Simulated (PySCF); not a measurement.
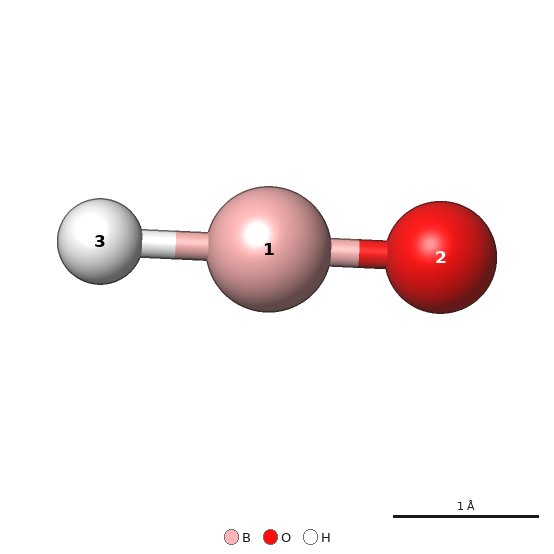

The atoms are numbered. The computed structure is the end point of a PBE0-D4/def2-TZVP optimisation. No frequency run is at hand to confirm it as a minimum.

Which atoms are bonded, and how long are the bonds?

```tsv
bond	length (Å)
B1–O2	1.198
B1–H3	1.173
```

Timing: the PBE0-D4/def2-TZVP relaxation behind this (3 atoms in its input) needed 3.3 s of wall time on 4 threads of AMD EPYC 7B13. The host was shared with other jobs, which can slow a run.
